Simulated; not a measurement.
**Strength of the C–C bond: C4H7NO → C3H7O + CN**

Species: C4H7NO (3-methoxypropionitrile) `COCCC#N`, singlet; C3H7O `[CH2]COC`, doublet; CN, doublet. 

Shapes, held fixed at every level: PBE0-D4/def2-TZVP. Flexible molecules stand in one conformer, not always the lowest. Programs: an electronic-structure code. Electronic energies: no zero-point or thermal term.

```csv
level,kind,ΔE (kJ/mol),core time (sum over the molecules)
HF/def2-TZVPP,Hartree–Fock,+407.2,–
PBE-D4/def2-TZVPP,GGA,+521.0,31 s
B3LYP-D4/def2-TZVPP,global hybrid,+520.4,53 s
PBE0-D4/def2-TZVPP,global hybrid,+533.3,44 s
wB97M-V/def2-TZVPP,range-separated hybrid,+548.5,2 min
wB97X-V/def2-TZVPP,range-separated hybrid,+546.6,91 s
B2PLYP/def2-TZVPP,double hybrid,+519.0,57 s
```

B2PLYP/def2-TZVPP gives ΔE = +519.0 kJ/mol; the levels span +407.2 to +548.5. The median of the levels is +521.0. Hartree–Fock misses the correlation of the pair that is broken and comes out low. No measured value is set beside it here. Spin contamination: CN (⟨S²⟩ up to 1.11). Open shells run unrestricted unless RO is named. Core time is wall time times threads, on shared x86 and Arm servers, and rough.

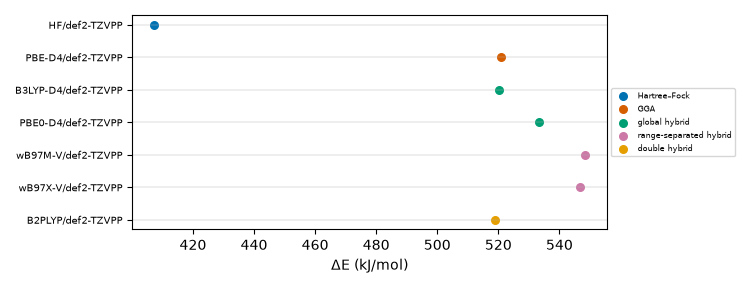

The values of the table, level by level.

Timing: 23 timed runs behind this (inputs of 2 to 13 atoms) took 0.75 s to 6.3 min of wall time each (median 4.9 s), on 2 to 4 threads of Intel Xeon 6975P-C (where recorded), plus one NVIDIA H100 GPU for one of the runs. Some hosts and some GPUs were shared with other jobs. The program was a development build.
